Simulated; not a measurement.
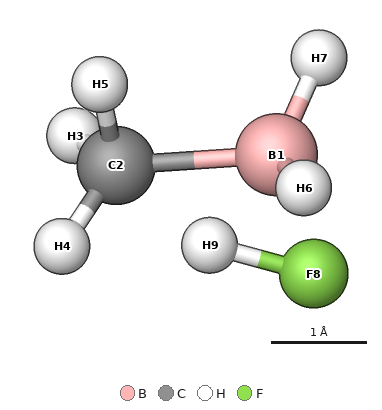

The structure as given in the input (ball-and-stick view, seen at a tilt; atoms are numbered from 1 in the order of the input).

## Molecular dynamics of CH6BF (part 1 of 4)

The run: molecular dynamics of CH6BF. Method and program: RKS PBE/def2-SVP.

It belongs to a series of runs on one base structure; here: dynamics from the highest image of the converged band. Figures and captions count atoms from 1; the log counts them from 0 in places.

## The program's output
```
Engine: dft, x86_64-unknown-linux-gnu
Functional definition: PBE
  parameter kappa = 0.804
  parameter beta = 0.06672455060314922
  exchange = pbe_x(kappa = kappa, mu = beta*pi^2/3)
  correlation = pbe_c(beta = beta)
808 factors; their error is unknown
mean field evaluation 1: about -4512.1093 eV, gradient 4.8e1 eV
mean field evaluation 2: about -4506.6789 eV, gradient 6.3e1 eV
mean field evaluation 4: about -4517.9096 eV, gradient 5.2e0 eV
mean field evaluation 8: about -4517.9564 eV, gradient 4.1e-2 eV
mean field evaluation 16: about -4517.9253 eV, gradient 4.6e-5 eV
mean field -4517.92529508 eV, -166.0306922345 hartree, gradient 4.6e-5 eV, S^2 0.000000; 0 other end points of the search recorded, 0 dependent functions left out
the calculation of the forces begins
reference -4517.92532485 eV, -166.0306933284 hartree; 13, 13 occupied and 59, 59 virtual orbitals, 808 factors
md step     0: t =     0.00 fs  T =   100.0 K  F+E_penalty+E_count = -4517.92529508 eV  E_kin = 0.090482 eV  conserved = -4517.83481308 eV  (24 SCF iters)
these checks for a lower state are left out or cut short: starts, cluster_reference, orbital_swaps, neighbouring_geometries, increment
808 factors; their error is unknown
mean field -4517.92276975 eV, -166.0305994304 hartree, gradient 2.3e-5 eV, S^2 0.000000; 0 other end points of the search recorded, 0 dependent functions left out
the calculation of the forces begins
reference -4517.92279954 eV, -166.0306005248 hartree; 13, 13 occupied and 59, 59 virtual orbitals, 808 factors
md step     1: t =     0.50 fs  T =    97.3 K  F+E_penalty+E_count = -4517.92276975 eV  E_kin = 0.087998 eV  conserved = -4517.83477168 eV  (31 SCF iters)
[... from here on the SCF iterations and repeated set-up lines of each step are left out, up to the last step ...]
md step     2: t =     1.00 fs  T =    89.6 K  F+E_penalty+E_count = -4517.91573963 eV  E_kin = 0.081064 eV  conserved = -4517.83467577 eV  (31 SCF iters)
md step     3: t =     1.50 fs  T =    78.6 K  F+E_penalty+E_count = -4517.90568899 eV  E_kin = 0.071139 eV  conserved = -4517.83454976 eV  (31 SCF iters)
md step     4: t =     2.00 fs  T =    66.5 K  F+E_penalty+E_count = -4517.89458715 eV  E_kin = 0.060164 eV  conserved = -4517.83442288 eV  (31 SCF iters)
md step     5: t =     2.50 fs  T =    55.4 K  F+E_penalty+E_count = -4517.88442880 eV  E_kin = 0.050107 eV  conserved = -4517.83432212 eV  (31 SCF iters)
md step     6: t =     3.00 fs  T =    47.0 K  F+E_penalty+E_count = -4517.87680426 eV  E_kin = 0.042537 eV  conserved = -4517.83426689 eV  (31 SCF iters)
md step     7: t =     3.50 fs  T =    42.4 K  F+E_penalty+E_count = -4517.87258983 eV  E_kin = 0.038325 eV  conserved = -4517.83426509 eV  (31 SCF iters)
md step     8: t =     4.00 fs  T =    41.5 K  F+E_penalty+E_count = -4517.87181957 eV  E_kin = 0.037507 eV  conserved = -4517.83431225 eV  (31 SCF iters)
md step     9: t =     4.50 fs  T =    43.5 K  F+E_penalty+E_count = -4517.87375382 eV  E_kin = 0.039360 eV  conserved = -4517.83439357 eV  (31 SCF iters)
md step    10: t =     5.00 fs  T =    47.1 K  F+E_penalty+E_count = -4517.87711231 eV  E_kin = 0.042624 eV  conserved = -4517.83448819 eV  (31 SCF iters)
md step    11: t =     5.50 fs  T =    50.7 K  F+E_penalty+E_count = -4517.88040595 eV  E_kin = 0.045832 eV  conserved = -4517.83457422 eV  (31 SCF iters)
md step    12: t =     6.00 fs  T =    52.7 K  F+E_penalty+E_count = -4517.88228838 eV  E_kin = 0.047656 eV  conserved = -4517.83463243 eV  (31 SCF iters)
md step    13: t =     6.50 fs  T =    52.2 K  F+E_penalty+E_count = -4517.88186055 eV  E_kin = 0.047210 eV  conserved = -4517.83465013 eV  (31 SCF iters)
md step    14: t =     7.00 fs  T =    48.9 K  F+E_penalty+E_count = -4517.87887434 eV  E_kin = 0.044252 eV  conserved = -4517.83462251 eV  (31 SCF iters)
md step    15: t =     7.50 fs  T =    43.4 K  F+E_penalty+E_count = -4517.87380411 eV  E_kin = 0.039250 eV  conserved = -4517.83455431 eV  (26 SCF iters)
md step    16: t =     8.00 fs  T =    36.8 K  F+E_penalty+E_count = -4517.86776386 eV  E_kin = 0.033304 eV  conserved = -4517.83446019 eV  (31 SCF iters)
md step    17: t =     8.50 fs  T =    30.8 K  F+E_penalty+E_count = -4517.86226639 eV  E_kin = 0.027903 eV  conserved = -4517.83436336 eV  (31 SCF iters)
md step    18: t =     9.00 fs  T =    27.1 K  F+E_penalty+E_count = -4517.85885132 eV  E_kin = 0.024560 eV  conserved = -4517.83429102 eV  (31 SCF iters)
md step    19: t =     9.50 fs  T =    27.0 K  F+E_penalty+E_count = -4517.85865810 eV  E_kin = 0.024391 eV  conserved = -4517.83426672 eV  (31 SCF iters)
md step    20: t =    10.00 fs  T =    30.7 K  F+E_penalty+E_count = -4517.86206572 eV  E_kin = 0.027765 eV  conserved = -4517.83430114 eV  (31 SCF iters)
md step    21: t =    10.50 fs  T =    37.7 K  F+E_penalty+E_count = -4517.86853242 eV  E_kin = 0.034146 eV  conserved = -4517.83438675 eV  (30 SCF iters)
md step    22: t =    11.00 fs  T =    46.7 K  F+E_penalty+E_count = -4517.87671294 eV  E_kin = 0.042213 eV  conserved = -4517.83450002 eV  (31 SCF iters)
md step    23: t =    11.50 fs  T =    55.5 K  F+E_penalty+E_count = -4517.88482431 eV  E_kin = 0.050215 eV  conserved = -4517.83460941 eV  (31 SCF iters)
md step    24: t =    12.00 fs  T =    62.4 K  F+E_penalty+E_count = -4517.89113470 eV  E_kin = 0.056448 eV  conserved = -4517.83468643 eV  (30 SCF iters)
md step    25: t =    12.50 fs  T =    66.0 K  F+E_penalty+E_count = -4517.89440855 eV  E_kin = 0.059695 eV  conserved = -4517.83471403 eV  (31 SCF iters)
md step    26: t =    13.00 fs  T =    65.7 K  F+E_penalty+E_count = -4517.89417868 eV  E_kin = 0.059489 eV  conserved = -4517.83468958 eV  (31 SCF iters)
md step    27: t =    13.50 fs  T =    62.1 K  F+E_penalty+E_count = -4517.89079530 eV  E_kin = 0.056172 eV  conserved = -4517.83462301 eV  (30 SCF iters)
md step    28: t =    14.00 fs  T =    56.1 K  F+E_penalty+E_count = -4517.88527760 eV  E_kin = 0.050745 eV  conserved = -4517.83453219 eV  (31 SCF iters)
md step    29: t =    14.50 fs  T =    49.3 K  F+E_penalty+E_count = -4517.87903665 eV  E_kin = 0.044599 eV  conserved = -4517.83443768 eV  (31 SCF iters)
md step    30: t =    15.00 fs  T =    43.3 K  F+E_penalty+E_count = -4517.87355062 eV  E_kin = 0.039192 eV  conserved = -4517.83435861 eV  (31 SCF iters)
md step    31: t =    15.50 fs  T =    39.5 K  F+E_penalty+E_count = -4517.87006442 eV  E_kin = 0.035756 eV  conserved = -4517.83430846 eV  (31 SCF iters)
md step    32: t =    16.00 fs  T =    38.8 K  F+E_penalty+E_count = -4517.86937274 eV  E_kin = 0.035079 eV  conserved = -4517.83429340 eV  (26 SCF iters)
md step    33: t =    16.50 fs  T =    41.3 K  F+E_penalty+E_count = -4517.87171929 eV  E_kin = 0.037407 eV  conserved = -4517.83431192 eV  (31 SCF iters)
md step    34: t =    17.00 fs  T =    46.9 K  F+E_penalty+E_count = -4517.87681657 eV  E_kin = 0.042460 eV  conserved = -4517.83435656 eV  (31 SCF iters)
md step    35: t =    17.50 fs  T =    54.8 K  F+E_penalty+E_count = -4517.88396069 eV  E_kin = 0.049544 eV  conserved = -4517.83441678 eV  (31 SCF iters)
md step    36: t =    18.00 fs  T =    63.8 K  F+E_penalty+E_count = -4517.89219851 eV  E_kin = 0.057717 eV  conserved = -4517.83448148 eV  (31 SCF iters)
md step    37: t =    18.50 fs  T =    72.9 K  F+E_penalty+E_count = -4517.90050761 eV  E_kin = 0.065967 eV  conserved = -4517.83454014 eV  (31 SCF iters)
md step    38: t =    19.00 fs  T =    81.1 K  F+E_penalty+E_count = -4517.90796887 eV  E_kin = 0.073386 eV  conserved = -4517.83458276 eV  (31 SCF iters)
md step    39: t =    19.50 fs  T =    87.7 K  F+E_penalty+E_count = -4517.91392841 eV  E_kin = 0.079328 eV  conserved = -4517.83460020 eV  (31 SCF iters)
md step    40: t =    20.00 fs  T =    92.3 K  F+E_penalty+E_count = -4517.91814438 eV  E_kin = 0.083559 eV  conserved = -4517.83458519 eV  (31 SCF iters)
md step    41: t =    20.50 fs  T =    95.4 K  F+E_penalty+E_count = -4517.92089464 eV  E_kin = 0.086359 eV  conserved = -4517.83453601 eV  (31 SCF iters)
md step    42: t =    21.00 fs  T =    97.8 K  F+E_penalty+E_count = -4517.92299315 eV  E_kin = 0.088533 eV  conserved = -4517.83446026 eV  (30 SCF iters)
md step    43: t =    21.50 fs  T =   100.9 K  F+E_penalty+E_count = -4517.92566032 eV  E_kin = 0.091284 eV  conserved = -4517.83437649 eV  (29 SCF iters)
md step    44: t =    22.00 fs  T =   106.0 K  F+E_penalty+E_count = -4517.93022991 eV  E_kin = 0.095920 eV  conserved = -4517.83431024 eV  (30 SCF iters)
md step    45: t =    22.50 fs  T =   114.3 K  F+E_penalty+E_count = -4517.93775178 eV  E_kin = 0.103466 eV  conserved = -4517.83428583 eV  (28 SCF iters)
md step    46: t =    23.00 fs  T =   126.3 K  F+E_penalty+E_count = -4517.94861963 eV  E_kin = 0.114303 eV  conserved = -4517.83431627 eV  (29 SCF iters)
md step    47: t =    23.50 fs  T =   141.4 K  F+E_penalty+E_count = -4517.96237381 eV  E_kin = 0.127977 eV  conserved = -4517.83439712 eV  (29 SCF iters)
md step    48: t =    24.00 fs  T =   158.3 K  F+E_penalty+E_count = -4517.97777205 eV  E_kin = 0.143265 eV  conserved = -4517.83450702 eV  (29 SCF iters)
md step    49: t =    24.50 fs  T =   175.2 K  F+E_penalty+E_count = -4517.99311567 eV  E_kin = 0.158500 eV  conserved = -4517.83461576 eV  (29 SCF iters)
md step    50: t =    25.00 fs  T =   190.1 K  F+E_penalty+E_count = -4518.00671680 eV  E_kin = 0.172023 eV  conserved = -4517.83469424 eV  (26 SCF iters)
md step    51: t =    25.50 fs  T =   201.8 K  F+E_penalty+E_count = -4518.01735194 eV  E_kin = 0.182629 eV  conserved = -4517.83472306 eV  (29 SCF iters)
md step    52: t =    26.00 fs  T =   209.8 K  F+E_penalty+E_count = -4518.02456712 eV  E_kin = 0.189870 eV  conserved = -4517.83469690 eV  (29 SCF iters)
md step    53: t =    26.50 fs  T =   214.6 K  F+E_penalty+E_count = -4518.02876200 eV  E_kin = 0.194137 eV  conserved = -4517.83462544 eV  (28 SCF iters)
md step    54: t =    27.00 fs  T =   217.2 K  F+E_penalty+E_count = -4518.03104653 eV  E_kin = 0.196518 eV  conserved = -4517.83452886 eV  (29 SCF iters)
md step    55: t =    27.50 fs  T =   219.4 K  F+E_penalty+E_count = -4518.03292917 eV  E_kin = 0.198497 eV  conserved = -4517.83443239 eV  (28 SCF iters)
md step    56: t =    28.00 fs  T =   222.8 K  F+E_penalty+E_count = -4518.03592883 eV  E_kin = 0.201570 eV  conserved = -4517.83435856 eV  (28 SCF iters)
md step    57: t =    28.50 fs  T =   228.7 K  F+E_penalty+E_count = -4518.04122074 eV  E_kin = 0.206898 eV  conserved = -4517.83432233 eV  (28 SCF iters)
md step    58: t =    29.00 fs  T =   237.7 K  F+E_penalty+E_count = -4518.04940013 eV  E_kin = 0.215072 eV  conserved = -4517.83432829 eV  (28 SCF iters)
md step    59: t =    29.50 fs  T =   249.8 K  F+E_penalty+E_count = -4518.06040598 eV  E_kin = 0.226035 eV  conserved = -4517.83437137 eV  (28 SCF iters)
md step    60: t =    30.00 fs  T =   264.3 K  F+E_penalty+E_count = -4518.07359424 eV  E_kin = 0.239154 eV  conserved = -4517.83444018 eV  (28 SCF iters)
md step    61: t =    30.50 fs  T =   280.0 K  F+E_penalty+E_count = -4518.08791377 eV  E_kin = 0.253393 eV  conserved = -4517.83452043 eV  (28 SCF iters)
md step    62: t =    31.00 fs  T =   295.7 K  F+E_penalty+E_count = -4518.10212896 eV  E_kin = 0.267531 eV  conserved = -4517.83459814 eV  (28 SCF iters)
md step    63: t =    31.50 fs  T =   309.9 K  F+E_penalty+E_count = -4518.11504194 eV  E_kin = 0.280381 eV  conserved = -4517.83466132 eV  (28 SCF iters)
md step    64: t =    32.00 fs  T =   321.6 K  F+E_penalty+E_count = -4518.12568519 eV  E_kin = 0.290985 eV  conserved = -4517.83470047 eV  (27 SCF iters)
md step    65: t =    32.50 fs  T =   330.2 K  F+E_penalty+E_count = -4518.13347032 eV  E_kin = 0.298761 eV  conserved = -4517.83470960 eV  (27 SCF iters)
md step    66: t =    33.00 fs  T =   335.5 K  F+E_penalty+E_count = -4518.13828163 eV  E_kin = 0.303595 eV  conserved = -4517.83468665 eV  (27 SCF iters)
md step    67: t =    33.50 fs  T =   338.0 K  F+E_penalty+E_count = -4518.14050411 eV  E_kin = 0.305870 eV  conserved = -4517.83463428 eV  (27 SCF iters)
md step    68: t =    34.00 fs  T =   338.6 K  F+E_penalty+E_count = -4518.14097252 eV  E_kin = 0.306411 eV  conserved = -4517.83456122 eV  (27 SCF iters)
md step    69: t =    34.50 fs  T =   338.6 K  F+E_penalty+E_count = -4518.14082788 eV  E_kin = 0.306346 eV  conserved = -4517.83448217 eV  (25 SCF iters)
md step    70: t =    35.00 fs  T =   339.1 K  F+E_penalty+E_count = -4518.14128216 eV  E_kin = 0.306865 eV  conserved = -4517.83441670 eV  (27 SCF iters)
md step    71: t =    35.50 fs  T =   341.4 K  F+E_penalty+E_count = -4518.14331466 eV  E_kin = 0.308930 eV  conserved = -4517.83438500 eV  (27 SCF iters)
md step    72: t =    36.00 fs  T =   345.9 K  F+E_penalty+E_count = -4518.14736124 eV  E_kin = 0.312958 eV  conserved = -4517.83440277 eV  (27 SCF iters)
md step    73: t =    36.50 fs  T =   352.1 K  F+E_penalty+E_count = -4518.15308657 eV  E_kin = 0.318613 eV  conserved = -4517.83447336 eV  (27 SCF iters)
md step    74: t =    37.00 fs  T =   358.9 K  F+E_penalty+E_count = -4518.15934945 eV  E_kin = 0.324767 eV  conserved = -4517.83458255 eV  (27 SCF iters)
md step    75: t =    37.50 fs  T =   364.4 K  F+E_penalty+E_count = -4518.16443542 eV  E_kin = 0.329736 eV  conserved = -4517.83469979 eV  (27 SCF iters)
md step    76: t =    38.00 fs  T =   366.6 K  F+E_penalty+E_count = -4518.16653777 eV  E_kin = 0.331751 eV  conserved = -4517.83478674 eV  (27 SCF iters)
md step    77: t =    38.50 fs  T =   364.2 K  F+E_penalty+E_count = -4518.16434951 eV  E_kin = 0.329538 eV  conserved = -4517.83481157 eV  (27 SCF iters)
md step    78: t =    39.00 fs  T =   356.7 K  F+E_penalty+E_count = -4518.15754970 eV  E_kin = 0.322788 eV  conserved = -4517.83476160 eV  (27 SCF iters)
md step    79: t =    39.50 fs  T =   345.2 K  F+E_penalty+E_count = -4518.14699115 eV  E_kin = 0.312343 eV  conserved = -4517.83464848 eV  (28 SCF iters)
md step    80: t =    40.00 fs  T =   331.6 K  F+E_penalty+E_count = -4518.13451098 eV  E_kin = 0.300007 eV  conserved = -4517.83450377 eV  (27 SCF iters)
md step    81: t =    40.50 fs  T =   318.4 K  F+E_penalty+E_count = -4518.12242966 eV  E_kin = 0.288061 eV  conserved = -4517.83436829 eV  (27 SCF iters)
md step    82: t =    41.00 fs  T =   307.9 K  F+E_penalty+E_count = -4518.11290781 eV  E_kin = 0.278629 eV  conserved = -4517.83427849 eV  (27 SCF iters)
md step    83: t =    41.50 fs  T =   301.8 K  F+E_penalty+E_count = -4518.10736854 eV  E_kin = 0.273113 eV  conserved = -4517.83425578 eV  (27 SCF iters)
md step    84: t =    42.00 fs  T =   300.5 K  F+E_penalty+E_count = -4518.10615749 eV  E_kin = 0.271857 eV  conserved = -4517.83430072 eV  (27 SCF iters)
md step    85: t =    42.50 fs  T =   303.0 K  F+E_penalty+E_count = -4518.10853267 eV  E_kin = 0.274139 eV  conserved = -4517.83439390 eV  (27 SCF iters)
md step    86: t =    43.00 fs  T =   307.8 K  F+E_penalty+E_count = -4518.11296980 eV  E_kin = 0.278467 eV  conserved = -4517.83450327 eV  (27 SCF iters)
md step    87: t =    43.50 fs  T =   312.8 K  F+E_penalty+E_count = -4518.11766845 eV  E_kin = 0.283073 eV  conserved = -4517.83459569 eV  (27 SCF iters)
md step    88: t =    44.00 fs  T =   316.6 K  F+E_penalty+E_count = -4518.12107847 eV  E_kin = 0.286430 eV  conserved = -4517.83464873 eV  (25 SCF iters)
md step    89: t =    44.50 fs  T =   317.9 K  F+E_penalty+E_count = -4518.12226239 eV  E_kin = 0.287604 eV  conserved = -4517.83465798 eV  (27 SCF iters)
md step    90: t =    45.00 fs  T =   316.5 K  F+E_penalty+E_count = -4518.12098191 eV  E_kin = 0.286347 eV  conserved = -4517.83463528 eV  (27 SCF iters)
md step    91: t =    45.50 fs  T =   312.7 K  F+E_penalty+E_count = -4518.11753091 eV  E_kin = 0.282932 eV  conserved = -4517.83459916 eV  (27 SCF iters)
md step    92: t =    46.00 fs  T =   307.1 K  F+E_penalty+E_count = -4518.11246182 eV  E_kin = 0.277899 eV  conserved = -4517.83456235 eV  (27 SCF iters)
md step    93: t =    46.50 fs  T =   300.5 K  F+E_penalty+E_count = -4518.10638693 eV  E_kin = 0.271861 eV  conserved = -4517.83452636 eV  (27 SCF iters)
md step    94: t =    47.00 fs  T =   293.4 K  F+E_penalty+E_count = -4518.09993866 eV  E_kin = 0.265453 eV  conserved = -4517.83448615 eV  (27 SCF iters)
md step    95: t =    47.50 fs  T =   286.7 K  F+E_penalty+E_count = -4518.09382324 eV  E_kin = 0.259383 eV  conserved = -4517.83444040 eV  (27 SCF iters)
md step    96: t =    48.00 fs  T =   281.2 K  F+E_penalty+E_count = -4518.08882155 eV  E_kin = 0.254424 eV  conserved = -4517.83439796 eV  (27 SCF iters)
md step    97: t =    48.50 fs  T =   277.7 K  F+E_penalty+E_count = -4518.08564412 eV  E_kin = 0.251269 eV  conserved = -4517.83437546 eV  (27 SCF iters)
md step    98: t =    49.00 fs  T =   276.6 K  F+E_penalty+E_count = -4518.08467570 eV  E_kin = 0.250288 eV  conserved = -4517.83438793 eV  (27 SCF iters)
md step    99: t =    49.50 fs  T =   277.7 K  F+E_penalty+E_count = -4518.08574447 eV  E_kin = 0.251305 eV  conserved = -4517.83443973 eV  (27 SCF iters)
md step   100: t =    50.00 fs  T =   280.2 K  F+E_penalty+E_count = -4518.08805351 eV  E_kin = 0.253533 eV  conserved = -4517.83452093 eV  (27 SCF iters)
md step   101: t =    50.50 fs  T =   282.6 K  F+E_penalty+E_count = -4518.09033508 eV  E_kin = 0.255726 eV  conserved = -4517.83460953 eV  (27 SCF iters)
md step   102: t =    51.00 fs  T =   283.5 K  F+E_penalty+E_count = -4518.09119307 eV  E_kin = 0.256515 eV  conserved = -4517.83467834 eV  (27 SCF iters)
md step   103: t =    51.50 fs  T =   281.6 K  F+E_penalty+E_count = -4518.08952943 eV  E_kin = 0.254826 eV  conserved = -4517.83470356 eV  (27 SCF iters)
md step   104: t =    52.00 fs  T =   276.6 K  F+E_penalty+E_count = -4518.08492318 eV  E_kin = 0.250251 eV  conserved = -4517.83467223 eV  (27 SCF iters)
md step   105: t =    52.50 fs  T =   268.8 K  F+E_penalty+E_count = -4518.07783584 eV  E_kin = 0.243247 eV  conserved = -4517.83458870 eV  (27 SCF iters)
md step   106: t =    53.00 fs  T =   259.8 K  F+E_penalty+E_count = -4518.06954472 eV  E_kin = 0.235069 eV  conserved = -4517.83447616 eV  (27 SCF iters)
md step   107: t =    53.50 fs  T =   251.3 K  F+E_penalty+E_count = -4518.06178092 eV  E_kin = 0.227410 eV  conserved = -4517.83437102 eV  (25 SCF iters)
md step   108: t =    54.00 fs  T =   245.2 K  F+E_penalty+E_count = -4518.05616846 eV  E_kin = 0.221860 eV  conserved = -4517.83430816 eV  (27 SCF iters)
md step   109: t =    54.50 fs  T =   242.5 K  F+E_penalty+E_count = -4518.05368633 eV  E_kin = 0.219381 eV  conserved = -4517.83430504 eV  (28 SCF iters)
md step   110: t =    55.00 fs  T =   243.2 K  F+E_penalty+E_count = -4518.05439622 eV  E_kin = 0.220042 eV  conserved = -4517.83435412 eV  (28 SCF iters)
md step   111: t =    55.50 fs  T =   246.6 K  F+E_penalty+E_count = -4518.05755024 eV  E_kin = 0.223121 eV  conserved = -4517.83442933 eV  (28 SCF iters)
md step   112: t =    56.00 fs  T =   251.4 K  F+E_penalty+E_count = -4518.06198279 eV  E_kin = 0.227481 eV  conserved = -4517.83450178 eV  (29 SCF iters)
md step   113: t =    56.50 fs  T =   256.4 K  F+E_penalty+E_count = -4518.06655238 eV  E_kin = 0.231999 eV  conserved = -4517.83455382 eV  (28 SCF iters)
md step   114: t =    57.00 fs  T =   260.6 K  F+E_penalty+E_count = -4518.07042164 eV  E_kin = 0.235839 eV  conserved = -4517.83458292 eV  (28 SCF iters)
```

Cost: the PBE/def2-SVP dynamics run behind this (9 atoms in its input) took 2.5 min of wall time on one thread of Intel Xeon 6975P-C (Granite Rapids), with a peak memory of 0.13 GiB. The command was `dft run input.yaml --threads 1 --pin off --max-ram 2048MiB --backend cpu --events-out ev --progress --plain --runs-dir out`. The host was shared, and the program was a development build.
